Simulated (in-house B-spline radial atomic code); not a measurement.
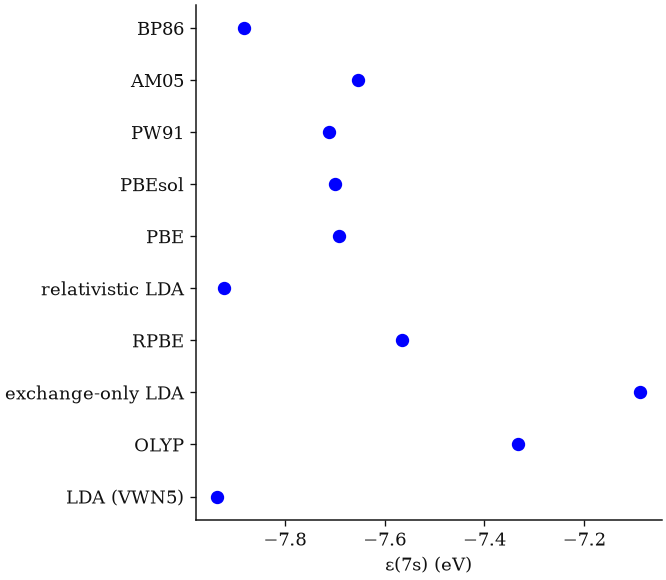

The radium ion Ra⁺; electrons: [Rn] 7s1. All runs are Dirac and spherical, computed with an in-house B-spline radial code. The plot shows the eigenvalue (eV) of the 7s orbital by 10 methods.

**How much do the methods differ, and in which order?**

The deepest is LDA (VWN5) (−7.94) and the shallowest exchange-only LDA (−7.09), a spread of 0.849 eV. In order (eV): LDA (VWN5) (−7.94), relativistic LDA (−7.92), BP86 (−7.88), PW91 (−7.71), PBEsol (−7.70), PBE (−7.69), AM05 (−7.65), RPBE (−7.57), OLYP (−7.33), exchange-only LDA (−7.09). The measured ionisation energy (NIST) is 10.1 eV, and minus the eigenvalue comes closest to it for LDA (VWN5).

Timing: 10 timed runs behind this took 3.2 to 4.6 s of wall time each (median 3.8 s), on one thread (processor not recorded).
